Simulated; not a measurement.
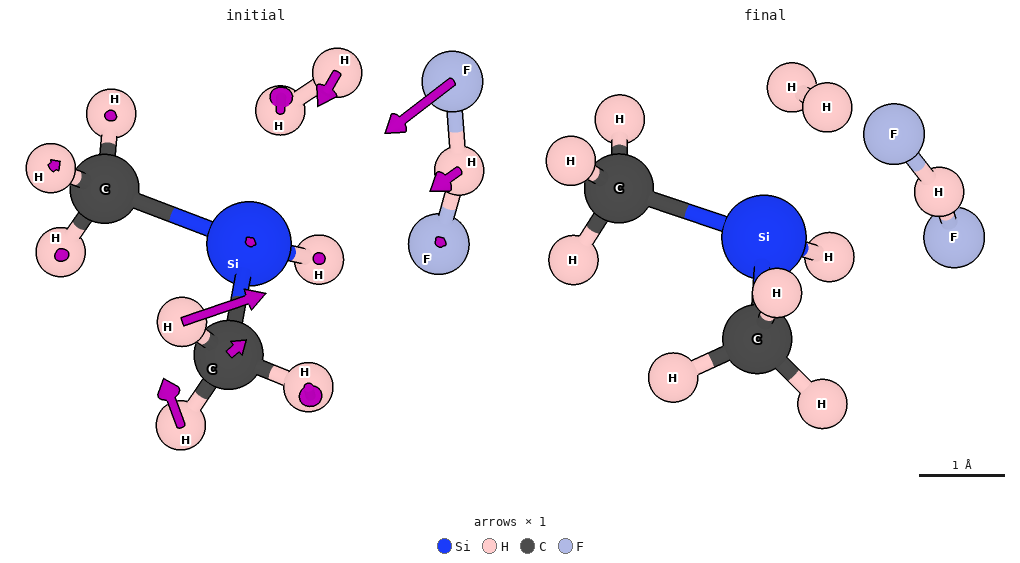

The structure of C2H10F2Si before (left) and after (right) a constrained relaxation, at one scale. The purple arrows give the displacements, at their true length.

A ball-and-stick model, seen at a tilt.

The reaction that was planned forms Si1–F7, H6–F9, H2–H8 and breaks Si1–H2, H6–F7, H8–F9 (atoms numbered from 1 in input order).

Level of theory: RKS PBE0-D4/def2-SVP.

Input
```yaml
crystal:
  periodic: [false, false, false]
  atoms:
    - {symbol: Si, position_ang: [-0.444000, 0.176600, -0.396100]}
    - {symbol: H, position_ang: [0.094700, 0.505200, 1.366700]}
    - {symbol: C, position_ang: [-1.895300, -0.920600, 0.192900]}
    - {symbol: C, position_ang: [0.899700, -0.933200, -1.131800]}
    - {symbol: H, position_ang: [-0.976900, 1.351100, -1.064800]}
    - {symbol: H, position_ang: [1.635100, 2.004600, 0.628700]}
    - {symbol: F, position_ang: [1.260000, 1.821800, -0.364600]}
    - {symbol: H, position_ang: [0.728600, 0.988900, 1.894100]}
    - {symbol: F, position_ang: [1.796900, 1.958500, 1.821000]}
    - {symbol: H, position_ang: [-2.605600, -0.365200, 0.798800]}
    - {symbol: H, position_ang: [-2.441100, -1.313000, -0.661100]}
    - {symbol: H, position_ang: [-1.561800, -1.771900, 0.780800]}
    - {symbol: H, position_ang: [0.508600, -1.465400, -1.995500]}
    - {symbol: H, position_ang: [1.761800, -0.360400, -1.454700]}
    - {symbol: H, position_ang: [1.239500, -1.676900, -0.414400]}
basis:
  gaussian: {orbitals: def2-SVP}
hamiltonian: {xc: pbe0, dispersion: d4}
relax: {f_tol: 0.04, max_steps: 150, escape_saddle: false, constraints: [{distance: [0, 6]}, {distance: [5, 8]}, {distance: [1, 7]}, {distance: [0, 1]}, {distance: [5, 6]}, {distance: [7, 8]}]}
```

Run as
```bash
dft run in.yaml --threads 8 --pin off --events-out ev --progress --plain --max-ram 19148MiB
```

**What changed between the two?**

F9 moves most after the best rigid fit: 1.15 Å. By element the largest moves are F 1.15 Å, H 1.07 Å, C 0.29 Å, Si 0.11 Å. Among the contacts that change: Si1–H8 2.698 → 2.154 Å, Si1–C3 1.912 → 1.875 Å, Si1–C4 1.892 → 1.854 Å, Si1–H5 1.453 → 1.482 Å. Bond angles that change, for instance: Si1–C4–H15 111.5° → 107.7°, H13–C4–H14 107.9° → 110.9°, H13–C4–H15 107.6° → 109.7°. Among other motions, groups turn about Si1–C4 by about 40°. Over 15 accepted moves (17 points after the start) the energy falls by 0.446 eV. The largest force component left free by the constraints goes from 0.96 to 0.022 eV/Å. The line search rejected the trial steps at points 10, 13 of the run, counted from 0. The forces were under the threshold at step 14 (counted from 0), but the run went on from there. The run took 22 s on 8 threads of Arm Neoverse V2 (shared host).
